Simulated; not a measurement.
# Dielectric response of BaS (110) films, part 3 of 5

Aim: the electronic and static ε of rocksalt BaS (110) from films of several thicknesses in a field.

Plane-wave DFT, PBEsol, built-in PAW.

So far, equivalent conductor thickness p/(ε₀AE) (Å): step 6 (response with the atoms held, 10 atoms, units 5) 9.67.

### Step 9. Response with the atoms relaxed, 10 atoms, units 5

This step: plane-wave DFT, PBEsol, built-in PAW; response to a field along the normal, atoms relaxed.

The two relaxed runs give the static response.

This step gave:

- equivalent conductor thickness p/(ε₀AE): 11.74 Å
- distance between the outer atoms: 8.644 Å
- inner field over outer field: -0.02166

Local field over the applied field, running mean. From the potentials at -0.05 and 0.05 V/Å; running mean over 2.259 Å, taken twice. The local field over applied field by z:

```tsv
z (Å)	local field over applied field
6	0.932
8	0.285
10	-0.0435
12	0.195
14	-0.0544
16	0.190
18	-0.0432
20	0.686
22	0.985
```

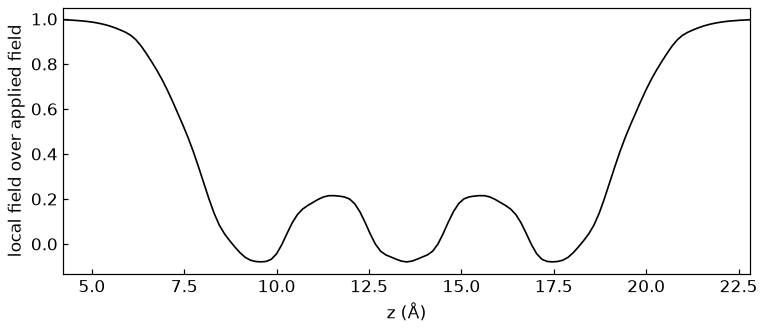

Local field over applied field, plotted against z.

The induced dipole is that of a conductor 11.74 Å thick.

### Step 10. Relaxation, 16 atoms, units 8

This step: plane-wave DFT, PBEsol, built-in PAW.

System of this step: BaS (110), 8 units. The cell holds 16 atoms: 8 Ba and 8 S. Its edges and angles: a = 4.518 Å, b = 6.390 Å, c = 33.814 Å, α = 90.0°, β = 90.0°, γ = 90.0°. It derives from BaS (rocksalt BaS). Vacuum lies along c.

The next thickness, treated alike, so that differences show the interior and the faces cancel.

Contents of input.yaml:

```yaml
crystal:
  lattice:
    - [4.51841233, 0.0, 0.0]
    - [0.0, 6.39, 0.0]
    - [0.0, 0.0, 33.8144431612]
  atoms:
    - { symbol: Ba, position: [0.5, 0.5, 0.2661584565] }
    - { symbol: S, position: [0.5, 0.0, 0.2661584565] }
    - { symbol: Ba, position: [0.0, 0.0, 0.3329703261] }
    - { symbol: S, position: [0.0, 0.5, 0.3329703261] }
    - { symbol: Ba, position: [0.5, 0.5, 0.3997821957] }
    - { symbol: S, position: [0.5, 0.0, 0.3997821957] }
    - { symbol: Ba, position: [0.0, 0.0, 0.4665940652] }
    - { symbol: S, position: [0.0, 0.5, 0.4665940652] }
    - { symbol: Ba, position: [0.5, 0.5, 0.5334059348] }
    - { symbol: S, position: [0.5, 0.0, 0.5334059348] }
    - { symbol: Ba, position: [0.0, 0.0, 0.6002178043] }
    - { symbol: S, position: [0.0, 0.5, 0.6002178043] }
    - { symbol: Ba, position: [0.5, 0.5, 0.6670296739] }
    - { symbol: S, position: [0.5, 0.0, 0.6670296739] }
    - { symbol: Ba, position: [0.0, 0.0, 0.7338415435] }
    - { symbol: S, position: [0.0, 0.5, 0.7338415435] }
kpoints:
  mp_grid: { grid: [6, 4, 1] }
hamiltonian:
  xc: pbesol
scf:
  occupations: { method: fixed }
  convergence: { dr2_threshold: 1.0e-09 }
efield:
  axis: 3
  dipole_correction: true
  ramp_position: 0.97
  ramp_width: 0.06
relax:
  f_tol: 0.003
  max_steps: 100
output:
  write_potential: true
  write_density: true
  volumetric_format: npy
```

Run with:

```console
$ dft run input.yaml --threads 4 --pin off --max-ram 8192MiB --backend cpu --events-out ev --progress --plain --runs-dir out
```

Numbers of over 12 decimals in the logs are rounded to 6 here.

What it wrote:

```text
[...]
Crystal: 16 atoms, lattice volume = 976.313 Å³
Basis set: ecut = 420 eV, 19071 PW (Γ), exchange–correlation on 64×90×480 points (8 copies of the dense FFT grid, shifted against one another)
Bands: 80, of which v1, the nominal top of the filled ones, is band 64 counted from 1 (63 counted from 0)
Symmetry: 4 space group operations
k-points: 12 of 24
[...]
- { symbol: S, position: [0.500000, 0, 0.534120] }
    - { symbol: Ba, position: [8.99696738737374e-19, 0, 0.598052] }
    - { symbol: S, position: [1.3461467174764258e-18, 0.5, 0.596977] }
    - { symbol: Ba, position: [0.500000, 0.5, 0.666312] }
    - { symbol: S, position: [0.500000, 0, 0.667320] }
    - { symbol: Ba, position: [3.139774092960705e-18, 0, 0.726284] }
    - { symbol: S, position: [3.3135971840658504e-18, 0.5, 0.725865] }
[key lines of the parts left out:]
SCF converged after 6 iterations
Free energy (F): -54011.789768 eV
Fermi energy:    1.479355 eV
Dipole field:    D = 0.000000 V/Å  (p = 0.000001 e·Å, saw-weighted, corrected)
Work function:   Φ+ = 3.8903 eV   Φ− = 3.8903 eV
```

Wall time 2.9 min (4 threads of Intel Xeon at 2.70GHz, shared host); peak memory 2.1 GiB.

The steps of the relaxation:

```tsv
step	energy less that of the first step (eV)	largest force component (eV/Å)
1	0.0000	0.6735
2	-0.2776	0.2521
3	-0.3235	0.0736
4	-0.3288	0.0186
5	-0.3289	0.0064
6	-0.3289	0.0004
```

Forces are held to the 4 operations that the run works with; a distortion that breaks them can't arise in this run.

The atoms that moved most (Å):

```tsv
atom	dx	dy	dz	length
S16	0.000	0.000	-0.270	0.270
S2	0.000	0.000	0.270	0.270
Ba15	0.000	0.000	-0.256	0.256
Ba1	0.000	0.000	0.256	0.256
S6	0.000	0.000	0.110	0.110
S12	0.000	0.000	-0.110	0.110
Ba5	0.000	0.000	0.073	0.073
Ba11	0.000	0.000	-0.073	0.073
```

The relaxation took 6 steps and lowered the energy by 0.33 eV; the largest force on the free atoms ends at 4.4e-4 eV/Å.

The gap is 1.73 eV, with the valence edge 3.89 eV and the conduction edge 2.16 eV under the upper vacuum level.

### Step 11. Single point on the relaxed film, 16 atoms, units 8

The next thickness, treated alike, so that differences show the interior and the faces cancel.

Contents of input.yaml:

```yaml
crystal:
  lattice:
    - [4.51841233, 0.0, 0.0]
    - [0.0, 6.39, 0.0]
    - [0.0, 0.0, 33.8144431612]
  atoms:
    - { symbol: Ba, position: [0.5, 0.5, 0.2737163671] }
    - { symbol: S, position: [0.5, 0.0, 0.2741347802] }
    - { symbol: Ba, position: [0.0, 0.0, 0.3336876738] }
    - { symbol: S, position: [0.0, 0.5, 0.3326801747] }
    - { symbol: Ba, position: [0.5, 0.5, 0.4019479072] }
    - { symbol: S, position: [0.5, 0.0, 0.4030225757] }
    - { symbol: Ba, position: [0.0, 0.0, 0.4669368287] }
    - { symbol: S, position: [0.0, 0.5, 0.4658804287] }
    - { symbol: Ba, position: [0.5, 0.5, 0.5330631766] }
    - { symbol: S, position: [0.5, 0.0, 0.5341195738] }
    - { symbol: Ba, position: [0.0, 0.0, 0.5980520981] }
    - { symbol: S, position: [0.0, 0.5, 0.5969774255] }
    - { symbol: Ba, position: [0.5, 0.5, 0.6663123256] }
    - { symbol: S, position: [0.5, 0.0, 0.6673198183] }
    - { symbol: Ba, position: [0.0, 0.0, 0.7262836323] }
    - { symbol: S, position: [0.0, 0.5, 0.7258652138] }
kpoints:
  mp_grid: { grid: [6, 4, 1] }
hamiltonian:
  xc: pbesol
scf:
  occupations: { method: fixed }
  convergence: { dr2_threshold: 1.0e-09 }
efield:
  axis: 3
  dipole_correction: true
  ramp_position: 0.97
  ramp_width: 0.06
output:
  eigenvalues: true
  write_potential: true
  write_density: true
  volumetric_format: npy
  elf: true
```

What it wrote:

```text
[...]
Crystal: 16 atoms, lattice volume = 976.313 Å³
Basis set: ecut = 420 eV, 19071 PW (Γ)
Bands: 80, of which v1, the nominal top of the filled ones, is band 64 counted from 1 (63 counted from 0)
Symmetry: 4 space group operations
k-points: 12 of 24
[...]
k-point 0: bands = [... 60 lower, 1.2482, 1.2490, 1.4653, 1.4792, 3.2785, 3.7751, 3.9001, 3.9732, ... 12 higher]
  k-point 1: bands = [... 60 lower, 1.1143, 1.1306, 1.4096, 1.4183, 3.4220, 3.8523, 4.0763, 4.1178, ... 12 higher]
  k-point 2: bands = [... 60 lower, 1.0738, 1.0739, 1.3601, 1.3602, 3.7730, 3.7730, 4.2593, 4.2593, ... 12 higher]
  k-point 11: bands = [... 60 lower, 0.9686, 0.9686, 1.2185, 1.2186, 4.7466, 4.7467, 5.1737, 5.1737, ... 12 higher]
[key lines of the parts left out:]
SCF converged after 10 iterations
Free energy (F): -54011.790121 eV
Fermi energy:    1.479246 eV
Dipole field:    D = 0.000001 V/Å  (p = 0.000007 e·Å, saw-weighted, corrected)
Work function:   Φ+ = 3.8905 eV   Φ− = 3.8905 eV
```

The job ended after 51 s (4 threads; peak memory 2.3 GiB; 3.1 min of CPU time).

The gap is 1.73 eV, with the valence edge 3.89 eV and the conduction edge 2.16 eV under the upper vacuum level.

### Step 12. Single point, 16 atoms, units 8, field 0.1 V/Å

Edit input.yaml of step 11 so:

```diff
@@ -28,3 +28,3 @@
   occupations: { method: fixed }
-  convergence: { dr2_threshold: 1.0e-09 }
+  convergence: { dr2_threshold: 1.0e-10 }
 efield:
@@ -34,4 +34,4 @@
   ramp_width: 0.06
+  amplitude: 0.1
 output:
-  eigenvalues: true
   write_potential: true
@@ -39,2 +39 @@
   volumetric_format: npy
-  elf: true
```

What it wrote:

```text
[...]
Crystal: 16 atoms, lattice volume = 976.313 Å³
Basis set: ecut = 420 eV, 19071 PW (Γ)
Bands: 80, of which v1, the nominal top of the filled ones, is band 64 counted from 1 (63 counted from 0)
Symmetry: 4 space group operations
k-points: 12 of 24
[...]
k-point 0: bands = [... 60 lower, 1.2901, 1.3352, 1.3943, 1.6097, 3.2618, 3.6975, 3.7898, 4.1472, ... 12 higher]
  k-point 1: bands = [... 60 lower, 1.0030, 1.2487, 1.2770, 1.5513, 3.4045, 3.8457, 3.8744, 4.3169, ... 12 higher]
  k-point 2: bands = [... 60 lower, 0.9541, 1.1999, 1.2233, 1.4974, 3.6938, 3.8396, 4.0311, 4.4730, ... 12 higher]
  k-point 11: bands = [... 60 lower, 0.8342, 1.0649, 1.1052, 1.3708, 4.5578, 4.9300, 5.0975, 5.1270, ... 12 higher]
[key lines of the parts left out:]
SCF converged after 13 iterations
Free energy (F): -54011.802059 eV
Fermi energy:    1.609699 eV
Dipole field:    D = 0.044258 V/Å  (p = 0.238793 e·Å, saw-weighted, corrected)
```

Run time: 58 s. Hardware: 4 threads; peak memory 2.3 GiB; 3.5 min of CPU time.

The dipole is 0.239 e·Å, and the gap on the mesh 1.574 eV.

### Step 13. Atoms held, 16 atoms, units 8, field -0.1 V/Å

Edit input.yaml of step 12 so:

```diff
@@ -34,3 +34,3 @@
   ramp_width: 0.06
-  amplitude: 0.1
+  amplitude: -0.1
 output:
```

What it wrote:

```text
[...]
Crystal: 16 atoms, lattice volume = 976.313 Å³
Basis set: ecut = 420 eV, 19071 PW (Γ)
Bands: 80, of which v1, the nominal top of the filled ones, is band 64 counted from 1 (63 counted from 0)
Symmetry: 4 space group operations
k-points: 12 of 24
[...]
k-point 0: bands = [... 60 lower, 1.2901, 1.3352, 1.3943, 1.6097, 3.2618, 3.6975, 3.7898, 4.1472, ... 12 higher]
  k-point 1: bands = [... 60 lower, 1.0031, 1.2487, 1.2770, 1.5513, 3.4045, 3.8457, 3.8744, 4.3169, ... 12 higher]
  k-point 2: bands = [... 60 lower, 0.9541, 1.1999, 1.2233, 1.4974, 3.6938, 3.8396, 4.0311, 4.4730, ... 12 higher]
  k-point 11: bands = [... 60 lower, 0.8342, 1.0649, 1.1051, 1.3708, 4.5578, 4.9300, 5.0975, 5.1270, ... 12 higher]
[key lines of the parts left out:]
SCF converged after 13 iterations
Free energy (F): -54011.802059 eV
Fermi energy:    1.609692 eV
Dipole field:    D = -0.044258 V/Å  (p = -0.238789 e·Å, saw-weighted, corrected)
```

Wall time 54 s (4 threads); peak memory 2.3 GiB; 3.4 min of CPU time.

The dipole is -0.239 e·Å, and the gap on the mesh 1.574 eV.

### Step 14. Response with the atoms held, 16 atoms, units 8

This step: plane-wave DFT, PBEsol, built-in PAW; response to a field along the normal, atoms held.

Local field over the applied field, running mean. From the potentials at -0.1 and 0.1 V/Å; running mean over 2.259 Å, taken twice. The local field over applied field by z:

```tsv
z (Å)	local field over applied field
5.0	0.987
7.5	0.664
10.0	0.151
12.5	0.224
15.0	0.187
17.5	0.207
20.0	0.199
22.5	0.186
25.0	0.304
27.5	0.906
```

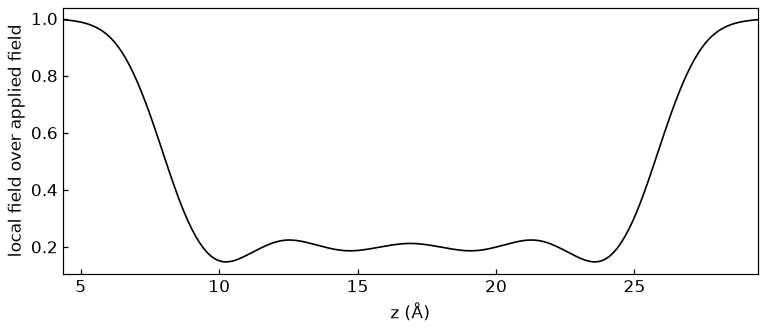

Local field over applied field, plotted against z.

The induced dipole is that of a conductor 14.97 Å thick.

### Step 15. Relaxation, 24 atoms, units 12

This step: plane-wave DFT, PBEsol, built-in PAW.

System of this step: BaS (110), 12 units. The cell holds 24 atoms: 12 Ba and 12 S. Its edges and angles: a = 4.518 Å, b = 6.390 Å, c = 42.851 Å, α = 90.0°, β = 90.0°, γ = 90.0°. It derives from BaS (rocksalt BaS). Vacuum lies along c.

The next thickness, treated alike, so that differences show the interior and the faces cancel.

Contents of input.yaml:

```yaml
crystal:
  lattice:
    - [4.51841233, 0.0, 0.0]
    - [0.0, 6.39, 0.0]
    - [0.0, 0.0, 42.8512678248]
  atoms:
    - { symbol: Ba, position: [0.5, 0.5, 0.2100287916] }
    - { symbol: S, position: [0.5, 0.0, 0.2100287916] }
    - { symbol: Ba, position: [0.0, 0.0, 0.2627508295] }
    - { symbol: S, position: [0.0, 0.5, 0.2627508295] }
    - { symbol: Ba, position: [0.5, 0.5, 0.3154728674] }
    - { symbol: S, position: [0.5, 0.0, 0.3154728674] }
    - { symbol: Ba, position: [0.0, 0.0, 0.3681949053] }
    - { symbol: S, position: [0.0, 0.5, 0.3681949053] }
    - { symbol: Ba, position: [0.5, 0.5, 0.4209169432] }
    - { symbol: S, position: [0.5, 0.0, 0.4209169432] }
    - { symbol: Ba, position: [0.0, 0.0, 0.4736389811] }
    - { symbol: S, position: [0.0, 0.5, 0.4736389811] }
    - { symbol: Ba, position: [0.5, 0.5, 0.5263610189] }
    - { symbol: S, position: [0.5, 0.0, 0.5263610189] }
    - { symbol: Ba, position: [0.0, 0.0, 0.5790830568] }
    - { symbol: S, position: [0.0, 0.5, 0.5790830568] }
    - { symbol: Ba, position: [0.5, 0.5, 0.6318050947] }
    - { symbol: S, position: [0.5, 0.0, 0.6318050947] }
    - { symbol: Ba, position: [0.0, 0.0, 0.6845271326] }
    - { symbol: S, position: [0.0, 0.5, 0.6845271326] }
    - { symbol: Ba, position: [0.5, 0.5, 0.7372491705] }
    - { symbol: S, position: [0.5, 0.0, 0.7372491705] }
    - { symbol: Ba, position: [0.0, 0.0, 0.7899712084] }
    - { symbol: S, position: [0.0, 0.5, 0.7899712084] }
kpoints:
  mp_grid: { grid: [6, 4, 1] }
hamiltonian:
  xc: pbesol
scf:
  occupations: { method: fixed }
  convergence: { dr2_threshold: 1.0e-09 }
efield:
  axis: 3
  dipole_correction: true
  ramp_position: 0.97
  ramp_width: 0.06
relax:
  f_tol: 0.003
  max_steps: 100
output:
  write_potential: true
  write_density: true
  volumetric_format: npy
```

What it wrote:

```text
[...]
Crystal: 24 atoms, lattice volume = 1237.230 Å³
Basis set: ecut = 420 eV, 24165 PW (Γ), exchange–correlation on 64×90×576 points (8 copies of the dense FFT grid, shifted against one another)
Bands: 120, of which v1, the nominal top of the filled ones, is band 96 counted from 1 (95 counted from 0)
Symmetry: 4 space group operations
k-points: 12 of 24
[...]
- { symbol: Ba, position: [0.5, 0.5, 0.629823] }
    - { symbol: S, position: [0.5, 0.0, 0.630368] }
    - { symbol: Ba, position: [0.0, 0.0, 0.681107] }
    - { symbol: S, position: [0.0, 0.5, 0.680461] }
    - { symbol: Ba, position: [0.5, 0.5, 0.735023] }
    - { symbol: S, position: [0.5, 0.0, 0.735687] }
    - { symbol: Ba, position: [0.0, 0.0, 0.782282] }
    - { symbol: S, position: [0.0, 0.5, 0.782055] }
[key lines of the parts left out:]
SCF converged after 6 iterations
Free energy (F): -81018.963513 eV
Fermi energy:    2.467130 eV
Dipole field:    D = -0.000000 V/Å  (p = -0.000002 e·Å, saw-weighted, corrected)
Work function:   Φ+ = 3.8962 eV   Φ− = 3.8962 eV
```

Wall time 6.1 min (4 threads); peak memory 3.4 GiB; 23 min of CPU time.

The steps of the relaxation:

```tsv
step	energy less that of the first step (eV)	largest force component (eV/Å)
1	0.0000	0.6732
2	-0.2752	0.2502
3	-0.3322	0.0604
4	-0.3389	0.0173
5	-0.3392	0.0109
6	-0.3392	0.0005
```

Forces are held to the 4 operations that the run works with; a distortion that breaks them can't arise in this run.

The atoms that moved most (Å):

```tsv
atom	dx	dy	dz	length
S24	0.000	0.000	-0.339	0.339
S2	0.000	0.000	0.339	0.339
Ba23	0.000	0.000	-0.329	0.329
Ba1	0.000	0.000	0.329	0.329
S6	0.000	0.000	0.174	0.174
S20	0.000	0.000	-0.174	0.174
Ba5	0.000	0.000	0.147	0.147
Ba19	0.000	0.000	-0.147	0.147
```

Final coordinates:

```cif
data_structure
_symmetry_space_group_name_H-M 'P 1'
_symmetry_Int_Tables_number 1
_cell_length_a 4.5184
_cell_length_b 6.3900
_cell_length_c 42.8513
_cell_angle_alpha 90.000
_cell_angle_beta 90.000
_cell_angle_gamma 90.000
_cell_volume 1237.23
loop_
_atom_site_label
_atom_site_type_symbol
_atom_site_fract_x
_atom_site_fract_y
_atom_site_fract_z
_atom_site_occupancy
Ba1 Ba 0.50000 0.50000 0.21772 1
S2 S 0.50000 0.00000 0.21795 1
Ba3 Ba 0.00000 0.00000 0.26498 1
S4 S 0.00000 0.50000 0.26431 1
Ba5 Ba 0.50000 0.50000 0.31889 1
S6 S 0.50000 0.00000 0.31954 1
Ba7 Ba 0.00000 0.00000 0.37018 1
S8 S 0.00000 0.50000 0.36963 1
Ba9 Ba 0.50000 0.50000 0.42217 1
S10 S 0.50000 0.00000 0.42260 1
Ba11 Ba 0.00000 0.00000 0.47411 1
S12 S 0.00000 0.50000 0.47374 1
Ba13 Ba 0.50000 0.50000 0.52589 1
S14 S 0.50000 0.00000 0.52626 1
Ba15 Ba 0.00000 0.00000 0.57783 1
S16 S 0.00000 0.50000 0.57740 1
Ba17 Ba 0.50000 0.50000 0.62982 1
S18 S 0.50000 0.00000 0.63037 1
Ba19 Ba 0.00000 0.00000 0.68111 1
S20 S 0.00000 0.50000 0.68046 1
Ba21 Ba 0.50000 0.50000 0.73502 1
S22 S 0.50000 0.00000 0.73569 1
Ba23 Ba 0.00000 0.00000 0.78228 1
S24 S 0.00000 0.50000 0.78205 1
```

Running mean over 2.259 Å of the planar mean; the ramp of the sawtooth is left out. Table of electron's electrostatic potential energy less the highest filled level by z:

```tsv
z (Å)	electron's electrostatic potential energy less the highest filled level (eV)
5.0	3.89
7.5	3.08
10.0	-3.16
12.5	-2.12
15.0	-2.66
17.5	-2.44
20.0	-2.45
22.5	-2.42
25.0	-2.43
27.5	-2.56
30.0	-2.16
32.5	-3.28
35.0	2.07
37.5	3.89
```

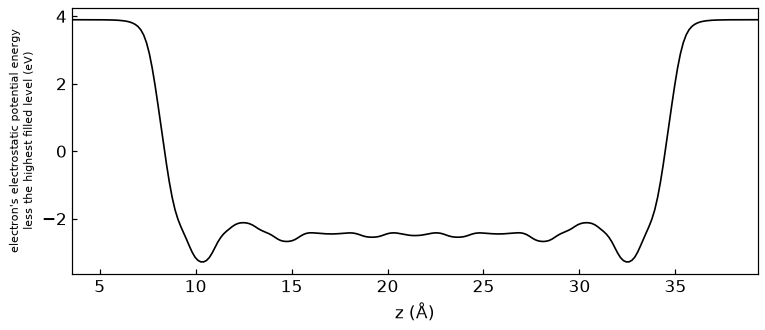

Electron's electrostatic potential energy less the highest filled level, plotted against z.

The relaxation took 6 steps and lowered the energy by 0.34 eV; the largest force on the free atoms ends at 5.3e-4 eV/Å.

The gap is 1.63 eV, with the valence edge 3.90 eV and the conduction edge 2.27 eV under the upper vacuum level.

### Step 16. Comparing the runs

Times are for 4 threads of Intel Xeon at 2.70GHz, shared host. The series side by side:

```tsv
no.	units	gap by band count (eV)	ionisation energy, upper face (eV)	electron affinity, upper face (eV)	time	memory (GiB)
1	5	1.611	3.764	2.153	82 s	1.3
2	8	1.727	3.890	2.164	2.9 min	2.1
3	12	1.631	3.896	2.265	6.1 min	3.4
```

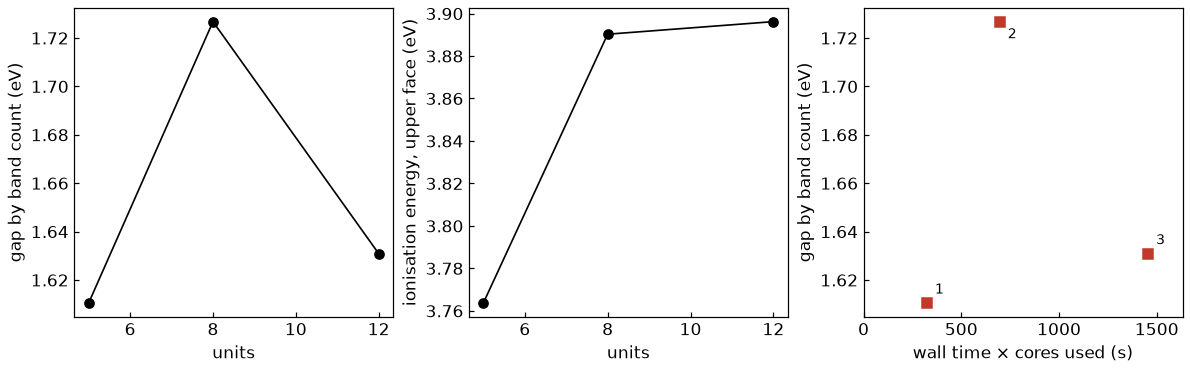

The series as plots; the last panel sets the first result against cost, with the runs numbered as in the table.

The valence density, planar mean (5) oscillates, so the rows of the table below give means over windows of 2.5 Å about each position, cut where the curve ends. Its maxima inside the range that stand out by 2 % of the span (Å: e/Å³): 9.4: 0.316, 11.1: 0.317, 13.5: 0.313, 15.9: 0.317, 17.6: 0.316. Its minima: 10.3: 0.198, 12.4: 0.134, 14.6: 0.134, 16.8: 0.198.

The runs together. Valence density, planar mean against z; means over each step:

```tsv
z (Å)	5 (e/Å³)	8 (e/Å³)	12 (e/Å³)
2.5	0	0	0
5.0	8.6e-5	7.3e-5	6.2e-5
7.5	0.0561	0.0498	0.0426
10.0	0.278	0.280	0.277
12.5	0.248	0.242	0.243
15.0	0.249	0.262	0.262
17.5	0.259	0.246	0.250
20.0	0.0177	0.243	0.245
22.5	2.9e-5	0.245	0.239
25.0	0	0.203	0.240
```

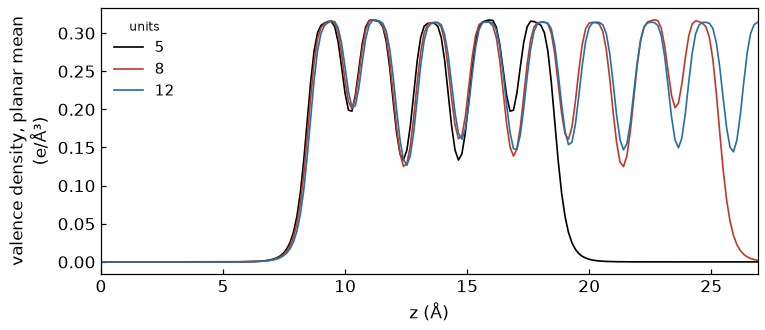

Valence density, planar mean against z.

(Continued in part 4 of 5.)

[Logs are printed without paths, hosts, clocks, repeated set-up lines and the standing remarks that a program may print on its own settings, such as how far it seeks lower states.]

[Hosts, paths, dates, database ids (printed as entryN), source tags and the programs' standing remarks are cut or masked in the printed files.]

[Maps of the electrostatic potential energy from the program leave out the sawtooth potential of an applied field or a dipole correction, so their vacuum need not be flat; planar profiles and work functions include it.]
